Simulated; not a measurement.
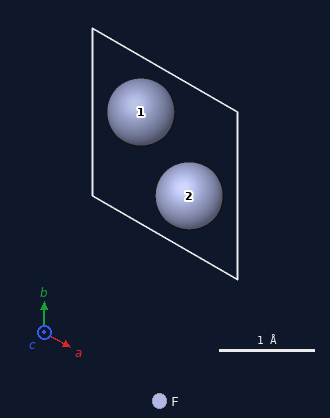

**Figure 1.** The structure as given in the input (ball-and-stick view of the cell of the calculation, along the c axis; atoms are numbered from 1 in the order of the input). An atom can appear more than once, as a periodic image.

**Geometry relaxation, with input and output: F**

F (2 atoms in the cell), computed with DFT, PBE, all-electron LAPW, scalar-relativistic, no spin polarisation.

It belongs to a series of runs on one base structure; here: hcp relaxed under pressure, LAPW. Figures and captions count atoms from 1; the log counts them from 0 in places.

## The program's output
```
The last accepted step is kept in [file] (removed where the run ends without a failure and the disk answers)
LAPW: plane waves up to 11.749 Å⁻¹, error target 5.0e-4 eV per atom; small_component_spin mean_spin; F in spheres of 0.855 Å, 9 of its electrons in bands, Dirac shells [] (how accurate: hamiltonian.pseudopotentials.lapw.basis_error, Limitations)
Engine: dft, aarch64-unknown-linux-gnu
Pseudopotentials: kind: all_electron
Pseudopotential: F, LAPW, valence charge 9, lapw/all_electron/scalar/gaussian/F, Koelling and Harmon's equation, gaussian nucleus
Functional definition: PBE
  parameter kappa = 0.804
  parameter beta = 0.06672455060314922
  exchange = pbe_x(kappa = kappa, mu = beta*pi^2/3)
  correlation = pbe_c(beta = beta)
Crystal: 2 atoms, lattice volume = 8.431 Å³
Basis set: ecut = 525.9246229075022 eV, 245 PW (Γ), exchange–correlation at level 2
Bands: 13, of which v1, the nominal top of the filled ones, is band 9 counted from 1 (8 counted from 0)
Symmetry: 24 space group operations
Space group: P63/mmc (ITA 194), of the structure as read, at distance tolerance 2.0e-5 Å
k-points: 364 of 5808
Non-local potential: F, projectors of the file, none
Initial density: superposition of atomic densities (chi_scale 0.1, normalization cell)
Initial wavefunctions: plane waves of lowest kinetic energy (no species holds an atomic orbital)
Functional: x = pbe(κ = 0.804, μ = 0.2195149727645171), c = pbe(β = 0.06672455060314922)
iter 1 solved again at ethr=5.10e-4 eV; its pass at ethr=1.00e-1 eV (dr2=9.17e-2 eV) is discarded
SCF iter   1: F=—  HF=-5423.392086 eV  |F-HF|=—  |Δ(HF+E_count)|=         —  Δρ=6.05e-2  dr2=9.14e-2  ethr=5.10e-4  ⟨swp⟩=3.0  Hψ=31702  notcnv=0
preconditioner: auto → none  [metal: Δε(μ)=0.021 eV  Ē_g=33.666 eV  σ=0.080 eV  W_gap=0.06  n_scr=2 (ndim 8)  ℏωp=47.8 eV  f_vac=0.000  D(μ)=1.44/eV (n_scr^D=22)  sad-step TF]
SCF iter   2: F=—  HF=-5423.088734 eV  |F-HF|=—  |Δ(HF+E_count)|=   3.03e-1  Δρ=2.60e-2  dr2=1.99e-2  ethr=5.08e-4  ⟨swp⟩=2.2  Hψ=14648  notcnv=0
iter 3 solved again at ethr=1.02e-5 eV; its pass at ethr=1.10e-4 eV (dr2=1.84e-3 eV) is discarded
SCF iter   3: F=—  HF=-5423.080071 eV  |F-HF|=—  |Δ(HF+E_count)|=         —  Δρ=7.55e-3  dr2=1.83e-3  ethr=1.02e-5  ⟨swp⟩=2.0  Hψ=23865  notcnv=0
the basis was enlarged: its passes take 7.5 MiB over the memory plan, 1 of 1 planned eigensolver slots
SCF iter   4: F=—  HF=-5423.081696 eV  |F-HF|=—  |Δ(HF+E_count)|=   1.63e-3  Δρ=9.07e-4  dr2=2.62e-5  ethr=1.02e-5  ⟨swp⟩=2.0  Hψ=13934  notcnv=0
SCF iter   5: F=-5423.081734 eV  HF=-5423.081733 eV  |F-HF|=2.50e-7  |Δ(HF+E_count)|=   3.75e-5  Δρ=4.77e-5  dr2=4.62e-8  ethr=1.45e-7  ⟨swp⟩=3.0  Hψ=14514  notcnv=0
SCF 1 converged in 5 iterations: F = -5423.081734 eV  dr2 = 4.62e-8
relax step   1: F+E_penalty+E_count = -5423.08173365 eV  Δ(F+E_penalty+E_count) = +0.000e0 eV  max|allowed force component| = 7.401e-17 eV/Å  Δτ_max = 0.0000 Å  P = +430.008 GPa  Ω = 8.431 Å³  (5 SCF iters, accepted)
Basis set: ecut = 525.9173072614286 eV, 245 PW (Γ), exchange–correlation at level 2
Initial density: handed on by an earlier stage of this run
Initial wavefunctions: those handed on with the density
iter 1 solved again at ethr=3.77e-9 eV; its pass at ethr=1.00e-1 eV (dr2=6.79e-7 eV) is discarded
SCF iter   1: F=—  HF=-5423.082221 eV  |F-HF|=—  |Δ(HF+E_count)|=         —  Δρ=8.45e-5  dr2=2.30e-7  ethr=3.77e-9  ⟨swp⟩=4.8  Hψ=27382  notcnv=0
preconditioner: auto → none  [metal: Δε(μ)=0.007 eV  Ē_g=33.383 eV  σ=0.080 eV  W_gap=0.02  n_scr=2 (ndim 8)  ℏωp=47.8 eV  f_vac=0.000  D(μ)=1.45/eV (n_scr^D=22)]
SCF iter   2: F=-5423.082209 eV  HF=-5423.082209 eV  |F-HF|=4.80e-8  |Δ(HF+E_count)|=   1.22e-5  Δρ=3.33e-5  dr2=3.13e-8  ethr=1.28e-9  ⟨swp⟩=2.0  Hψ=13225  notcnv=0
SCF 2 converged in 2 iterations: F = -5423.082209 eV  dr2 = 3.13e-8
relax step   2: F+E_penalty+E_count = -5423.08220933 eV  Δ(F+E_penalty+E_count) = -4.757e-4 eV  max|allowed force component| = 1.295e-16 eV/Å  Δτ_max = 0.0000 Å  P = +429.984 GPa  Ω = 8.431 Å³  (2 SCF iters, accepted)
Crystal: 2 atoms, lattice volume = 8.420 Å³
Basis set: ecut = 526.3987873110657 eV, 245 PW (Γ), exchange–correlation at level 2
iter 1 solved again at ethr=5.39e-7 eV; its pass at ethr=1.00e-1 eV (dr2=9.70e-5 eV) is discarded
SCF iter   1: F=—  HF=-5423.051129 eV  |F-HF|=—  |Δ(HF+E_count)|=         —  Δρ=1.06e-3  dr2=3.84e-5  ethr=5.39e-7  ⟨swp⟩=4.4  Hψ=28189  notcnv=0
preconditioner: auto → none  [metal: Δε(μ)=0.005 eV  Ē_g=33.415 eV  σ=0.080 eV  W_gap=0.01  n_scr=2 (ndim 8)  ℏωp=47.9 eV  f_vac=0.000  D(μ)=1.44/eV (n_scr^D=22)]
iter 2 solved again at ethr=1.78e-8 eV; its pass at ethr=2.13e-7 eV (dr2=3.20e-6 eV) is discarded
SCF iter   2: F=—  HF=-5423.051078 eV  |F-HF|=—  |Δ(HF+E_count)|=   5.05e-5  Δρ=3.08e-4  dr2=3.20e-6  ethr=1.78e-8  ⟨swp⟩=2.0  Hψ=22807  notcnv=0
SCF iter   3: F=-5423.051083 eV  HF=-5423.051083 eV  |F-HF|=1.49e-8  |Δ(HF+E_count)|=   4.78e-6  Δρ=1.54e-5  dr2=5.14e-9  ethr=1.78e-8  ⟨swp⟩=2.0  Hψ=13223  notcnv=0
SCF 3 converged in 3 iterations: F = -5423.051083 eV  dr2 = 5.14e-9
relax step   3: F+E_penalty+E_count = -5423.05108326 eV  Δ(F+E_penalty+E_count) = +3.113e-2 eV  max|allowed force component| = 8.327e-17 eV/Å  Δτ_max = 0.0000 Å  P = +432.201 GPa  Ω = 8.420 Å³  (3 SCF iters, rejected (line search))
Crystal: 2 atoms, lattice volume = 8.433 Å³
Basis set: ecut = 525.8499980376026 eV, 245 PW (Γ), exchange–correlation at level 2
iter 1 solved again at ethr=3.15e-7 eV; its pass at ethr=1.00e-1 eV (dr2=5.67e-5 eV) is discarded
SCF iter   1: F=—  HF=-5423.086580 eV  |F-HF|=—  |Δ(HF+E_count)|=         —  Δρ=6.84e-4  dr2=1.58e-5  ethr=3.15e-7  ⟨swp⟩=4.9  Hψ=27861  notcnv=0
preconditioner: auto → none  [metal: Δε(μ)=0.010 eV  Ē_g=33.379 eV  σ=0.080 eV  W_gap=0.03  n_scr=2 (ndim 8)  ℏωp=47.8 eV  f_vac=0.000  D(μ)=1.45/eV (n_scr^D=22)]
iter 2 solved again at ethr=7.38e-9 eV; its pass at ethr=8.78e-8 eV (dr2=1.33e-6 eV) is discarded
SCF iter   2: F=—  HF=-5423.086566 eV  |F-HF|=—  |Δ(HF+E_count)|=   1.43e-5  Δρ=2.00e-4  dr2=1.33e-6  ethr=7.38e-9  ⟨swp⟩=2.0  Hψ=22810  notcnv=0
SCF iter   3: F=-5423.086564 eV  HF=-5423.086564 eV  |F-HF|=3.69e-9  |Δ(HF+E_count)|=   1.82e-6  Δρ=1.06e-5  dr2=2.44e-9  ethr=7.38e-9  ⟨swp⟩=2.0  Hψ=13225  notcnv=0
SCF 4 converged in 3 iterations: F = -5423.086564 eV  dr2 = 2.44e-9
relax step   4: F+E_penalty+E_count = -5423.08656429 eV  Δ(F+E_penalty+E_count) = -4.355e-3 eV  max|allowed force component| = 4.626e-17 eV/Å  Δτ_max = 0.0000 Å  P = +429.754 GPa  Ω = 8.433 Å³  (3 SCF iters, accepted)
Crystal: 2 atoms, lattice volume = 8.432 Å³
Basis set: ecut = 525.9031920454534 eV, 245 PW (Γ), exchange–correlation at level 2
iter 1 solved again at ethr=1.11e-8 eV; its pass at ethr=1.00e-1 eV (dr2=1.99e-6 eV) is discarded
SCF iter   1: F=—  HF=-5423.083125 eV  |F-HF|=—  |Δ(HF+E_count)|=         —  Δρ=1.22e-4  dr2=5.26e-7  ethr=1.11e-8  ⟨swp⟩=4.9  Hψ=27780  notcnv=0
preconditioner: auto → none  [metal: Δε(μ)=0.003 eV  Ē_g=33.374 eV  σ=0.080 eV  W_gap=0.01  n_scr=2 (ndim 8)  ℏωp=47.8 eV  f_vac=0.000  D(μ)=1.45/eV (n_scr^D=22)]
iter 2 solved again at ethr=2.38e-10 eV; its pass at ethr=2.92e-9 eV (dr2=4.29e-8 eV) is discarded
SCF iter   2: F=—  HF=-5423.083132 eV  |F-HF|=—  |Δ(HF+E_count)|=   7.43e-6  Δρ=3.45e-5  dr2=4.28e-8  ethr=2.38e-10  ⟨swp⟩=2.0  Hψ=22808  notcnv=0
SCF iter   3: F=-5423.083132 eV  HF=-5423.083132 eV  |F-HF|=1.82e-11  |Δ(HF+E_count)|=   6.15e-8  Δρ=4.26e-7  dr2=3.02e-12  ethr=2.38e-10  ⟨swp⟩=2.0  Hψ=13224  notcnv=0
SCF 5 converged in 3 iterations: F = -5423.083132 eV  dr2 = 3.02e-12
relax step   5: F+E_penalty+E_count = -5423.08313238 eV  Δ(F+E_penalty+E_count) = +3.432e-3 eV  max|allowed force component| = 4.163e-17 eV/Å  Δτ_max = 0.0000 Å  P = +430.001 GPa  Ω = 8.432 Å³  (3 SCF iters, accepted)
iter 1 solved again at ethr=1.00e-12 eV; its pass at ethr=1.00e-1 eV (dr2=1.27e-11 eV) is discarded
SCF iter   1: F=—  HF=-5423.083125 eV  |F-HF|=—  |Δ(HF+E_count)|=         —  Δρ=1.26e-6  dr2=1.39e-11  ethr=7.95e-12 (applied; sched 1.00e-12)  ⟨swp⟩=5.3  Hψ=29809  notcnv=0  reapply=60
preconditioner: auto → none  [metal: Δε(μ)=0.005 eV  Ē_g=33.382 eV  σ=0.080 eV  W_gap=0.02  n_scr=2 (ndim 8)  ℏωp=47.8 eV  f_vac=0.000  D(μ)=1.45/eV (n_scr^D=22)]
SCF iter   2: F=-5423.083133 eV  HF=-5423.083133 eV  |F-HF|=4.18e-10  |Δ(HF+E_count)|=   8.16e-6  Δρ=6.82e-7  dr2=2.79e-12  ethr=7.53e-12 (applied; sched 1.00e-12)  ⟨swp⟩=3.8  Hψ=17135  notcnv=0
SCF 6 converged in 2 iterations: F = -5423.083133 eV  dr2 = 2.79e-12
relax step   6: F+E_penalty+E_count = -5423.08313318 eV  Δ(F+E_penalty+E_count) = -7.982e-7 eV  max|allowed force component| = 8.789e-17 eV/Å  Δτ_max = 0.0000 Å  P = +430.001 GPa  Ω = 8.432 Å³  stress off target by 5.11e-3 GPa  SCF on the basis re-selected at this cell (its energy is not comparable with the rows above)  (2 SCF iters)
```

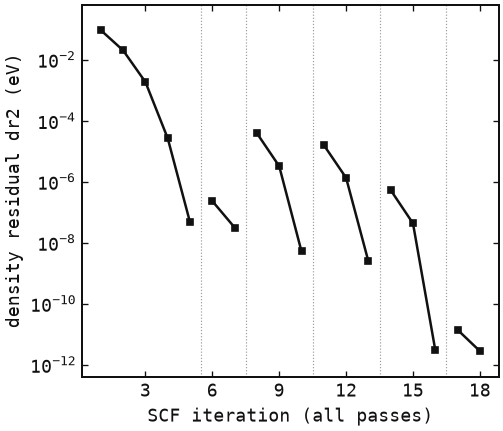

**Figure 2.** Convergence of the self-consistent field: density residual dr2 against the SCF iteration. The dotted lines part the SCF passes of the relaxation: geometry steps, rejected trials and re-solves on a re-selected basis. The 6 passes take 2 to 5 iterations each, 18 in all.

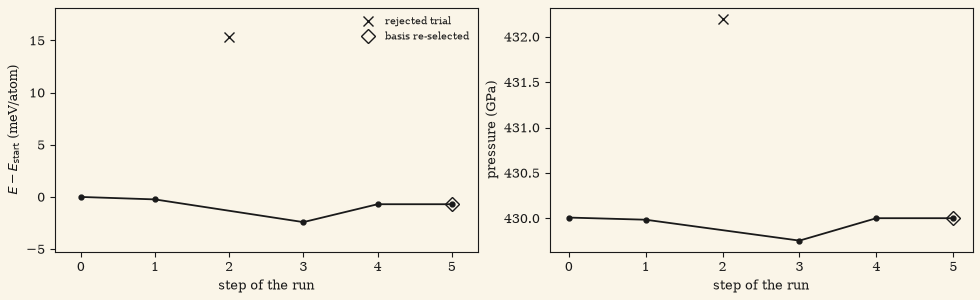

**Figure 3.** Progress of the relaxation, step by step (the first geometry is step 0 here and step 1 in the log). No atom moves by more than 0.005 Å relative to the cell. The space group stays P6_3/mmc (No. 194). After 4 geometry steps the energy has fallen by 0.7 meV per atom. All forces vanish by symmetry, so only the cell relaxes. Pressure: 430.01 GPa at the start and 430.00 GPa at the end. The line search rejected the trial step at point 2 (counted from 0) and went back. A last SCF at the same geometry on a re-selected plane-wave basis shifts the energy by next to nothing (0.0 meV per atom). (Atoms are counted from 1 in the order of the input.)

```
basis re-selected at this cell: Δ(F+E_penalty+E_count) = -7.982e-7 eV, ΔP = -0.000 GPa vs the last step (what re-selecting the basis moved, after the strain that the cell walked since its last selection, with what the two solves' SCF thresholds leave and, on support functions, any second-order correction that the steps lacked; it is no measure of the basis error at this ecutwfc). This SCF's stress stands 5.11e-3 GPa from its target on what of the cell is left free (relax.cell.stress_tol is 2.15e-1 GPa) and its largest allowed force component is 8.79e-17 eV/Å (relax.f_tol is 5.00e-3 eV/Å): within both
SCF converged after 2 iterations
Free energy (F): -5423.083133 eV
Harris-Foulkes:  -5423.083133 eV  (|F-HF|=4.18e-10)
Internal energy: -5423.052573 eV  (E = F + TS)
E sigma→0 (E₀):  -5423.067853 eV
Entropy (-TS):   -0.030560 eV (-15.280 meV/atom)
Fermi energy:    15.358394 eV
--- Per-component energies (eV) ---
  E_band       = -2491.298753
  E_kinetic    = 5485.419031
  E_xc         = -569.795455
  E_electrostatic = -10338.676149  (all electrons and nuclei)
  E_smearing   = -0.030560  (= −TS)
  E_closure    = 0.000000  (closes the sum)
  E_atoms      = -5428.364096  (free atoms, spherical and without spin; not in F)
  Σ components = -5423.083133   (vs F -5423.083133, Δ=0.00e0)
  Basis errors (estimates in eV, not in F): energy 2.1e-4 per atom: plane waves 2.0e-4 (9.9e-5 summed), levels above the bands 1.5e-176, relativity 3.4e-8, radial functions 1.2e-5, core shells 0.0e0; eigenvalues (radial functions only) 2.8e-4; not estimated: angular momenta, meshes, grids; target (lapw.basis_error) 5.0e-4; muffin-tin radii F 0.855 Å
--- Forces (eV/Å), atoms counted from 1 ---
  atom   1  F     -0.00000000    -0.00000000     0.00000000
  atom   2  F      0.00000000     0.00000000    -0.00000000
  max |Σ_I F_I| component: 4.63e-17 eV/Å
--- Stress (GPa, compression-positive) ---
      429.999038      -0.000000      -0.000000
       -0.000000     429.999038      -0.000000
       -0.000000      -0.000000     430.005109
  P = ⅓ Tr σ = 430.0011 GPa (4300.011 kbar)
--- Band table (eV; the first three rows and the last of 364) ---
  k-point 0: bands = ["-639.5980", "-639.5980", "-17.1156", "-10.1911", "1.8066", "16.4441", "16.9131", "16.9131", "17.8992", "17.8992", "43.6174", "48.4041", "50.2191"]
  k-point 1: bands = ["-639.5980", "-639.5980", "-17.0403", "-10.4149", "2.1365", "16.1989", "16.9297", "16.9297", "17.8821", "17.8821", "43.7478", "48.4695", "50.1482"]
  k-point 2: bands = ["-639.5980", "-639.5980", "-16.8153", "-11.0147", "3.0508", "15.4878", "16.9782", "16.9782", "17.8322", "17.8322", "44.1208", "48.6248", "49.9840"]
  k-point 363: bands = ["-639.5980", "-639.5980", "-5.6749", "-5.6749", "5.5994", "5.5994", "7.4350", "7.4350", "14.7589", "14.7589", "43.9705", "43.9705", "47.4818"]
--- Relaxed structure (5 steps of the walk, 4 accepted, 1 SCFs on fresh bases) ---
  F+E_penalty+E_count = -5423.08313318 eV   max|allowed force component| = 8.789e-17 eV/Å   (the final SCF, on the basis selected at the relaxed cell)
  cell:  # Å, volume = 8.4317 Å³
    - [1.7623100122760116, -2.8852382999262283e-11, 0.0]
    - [-0.8811550061130189, 1.5262052399891182, 0.0]
    - [0.0, 0.0, 3.134876680954037]
  atoms:
    - { symbol: F, position: [0.3333333333333333, 0.6666666666666665, 0.25] }
    - { symbol: F, position: [0.6666666666666666, 0.3333333333333333, 0.75] }
```

## Trajectory as extended XYZ (Å, eV, eV/Å), 6 frames, from step=1 to step=6
```
2
Lattice="1.7632 0.0000 0.0000 -0.8816 1.5270 0.0000 0.0000 0.0000 3.1314" Properties=species:S:1:pos:R:3:forces:R:3 step=1 energy=-5423.08173 pressure_GPa=430.01
F     0.0000    1.0180    0.7829    0.0000   0.0000   0.0000
F     0.8816    0.5090    2.3486    0.0000   0.0000   0.0000
2
Lattice="1.7631 0.0000 0.0000 -0.8816 1.5269 0.0000 0.0000 0.0000 3.1318" Properties=species:S:1:pos:R:3:forces:R:3 step=2 energy=-5423.08221 pressure_GPa=429.98
F     0.0000    1.0179    0.7830    0.0000   0.0000   0.0000
F     0.8816    0.5090    2.3489    0.0000   0.0000   0.0000
2
Lattice="1.7605 0.0000 0.0000 -0.8803 1.5247 0.0000 0.0000 0.0000 3.1367" Properties=species:S:1:pos:R:3:forces:R:3 step=3 energy=-5423.05108 pressure_GPa=432.20 accepted=F
F     0.0000    1.0165    0.7842    0.0000   0.0000   0.0000
F     0.8803    0.5082    2.3525    0.0000   0.0000   0.0000
2
Lattice="1.7626 0.0000 0.0000 -0.8813 1.5265 0.0000 0.0000 0.0000 3.1343" Properties=species:S:1:pos:R:3:forces:R:3 step=4 energy=-5423.08656 pressure_GPa=429.75
F     0.0000    1.0176    0.7836    0.0000   0.0000   0.0000
F     0.8813    0.5088    2.3507    0.0000   0.0000   0.0000
2
Lattice="1.7623 0.0000 0.0000 -0.8812 1.5262 0.0000 0.0000 0.0000 3.1349" Properties=species:S:1:pos:R:3:forces:R:3 step=5 energy=-5423.08313 pressure_GPa=430.00
F     0.0000    1.0175    0.7837    0.0000   0.0000   0.0000
F     0.8812    0.5087    2.3512    0.0000   0.0000   0.0000
2
Lattice="1.7623 0.0000 0.0000 -0.8812 1.5262 0.0000 0.0000 0.0000 3.1349" Properties=species:S:1:pos:R:3:forces:R:3 step=6 energy=-5423.08313 pressure_GPa=430.00
F     0.0000    1.0175    0.7837    0.0000   0.0000   0.0000
F     0.8812    0.5087    2.3512    0.0000   0.0000   0.0000
```

The run was set up as follows.

## The input
```yaml
crystal:
  lattice:
    - [1.7632318725, 0.0, 0.0]
    - [-0.8816159362, 1.5270035943, 0.0]
    - [0.0, 0.0, 3.1314081474]
  atoms:
    - { symbol: F, position: [0.3333333333, 0.6666666667, 0.25] }
    - { symbol: F, position: [0.6666666667, 0.3333333333, 0.75] }
kpoints:
  mp_grid: { grid: [22, 22, 12] }
scf:
  occupations: { method: fermi_dirac, width: 0.08 }
hamiltonian:
  xc: pbe
  pseudopotentials: { kind: all_electron, lapw: { basis_error: 0.0005 } }
output:
  forces: true
  stress: true
  eigenvalues: true
relax:
  f_tol: 0.005
  max_steps: 12
  cell: { p_target: 430.0, stress_tol: 0.215 }
```

Launch command:
```bash
dft run input.yaml --threads 1 --pin off --max-ram 3584MiB --backend cpu --events-out ev --progress --plain --runs-dir out
```

## Results in brief

- outcome: converged
- space group (tolerance 0.01 Å): P6₃/mmc (194)
- electrons in bands (core shells apart): 18
- free energy: −5423.0831 eV
- Fermi energy: 15.358 eV
- pressure: 430.00 GPa
- final volume: 8.43 Å³
- largest force (length of the vector) at the end: under 0.001 eV/Å
- final cell: a = 1.762 Å, b = 1.762 Å, c = 3.135 Å, α = 90.00°, β = 90.00°, γ = 120.00°
- hardware: 1 thread of Arm Neoverse V1, 24 GiB of memory available, shared host
- wall time: 99 s
- peak memory: 0.54 GiB

## Remarks

The cell was relaxed to the target pressure of the input; what is minimised is then the enthalpy E + pV.
